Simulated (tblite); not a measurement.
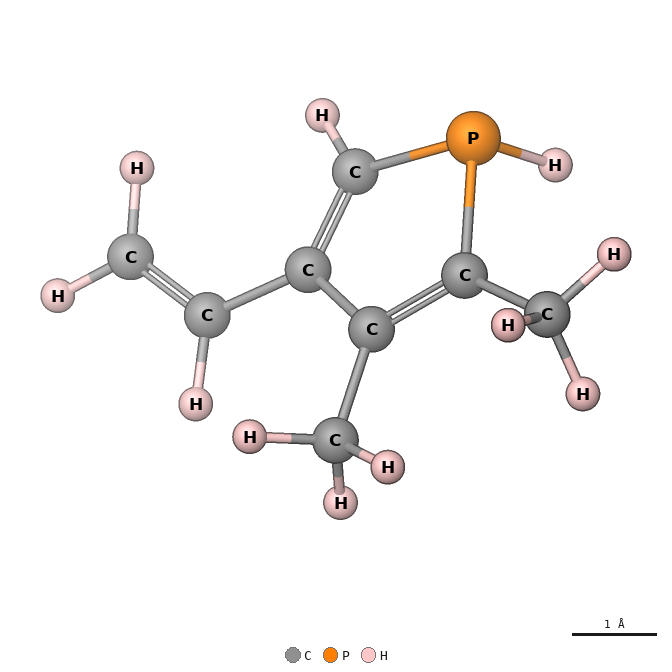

Depth is shown by fading: the farther an atom, the more it takes the colour of the background. The geometry was computed by an optimisation with GFN2-xTB. A GFN2-xTB frequency run at this geometry shows a minimum. Masses are those of the most abundant isotopes; constants are for the rigid equilibrium geometry.

Q: Classify the rotor and give the rotational constants (GHz).

A: An asymmetric top (C1): A = 2.18, B = 1.12, C = 0.754 GHz. Ray's parameter κ is −0.49, nearer the prolate limit.

Run time: the GFN2-xTB harmonic vibrations run behind this (20 atoms in its input) took 0.87 s on one thread of Arm Neoverse V1, with a peak memory of 0.18 GiB. The host was shared with other jobs, which can slow a run.
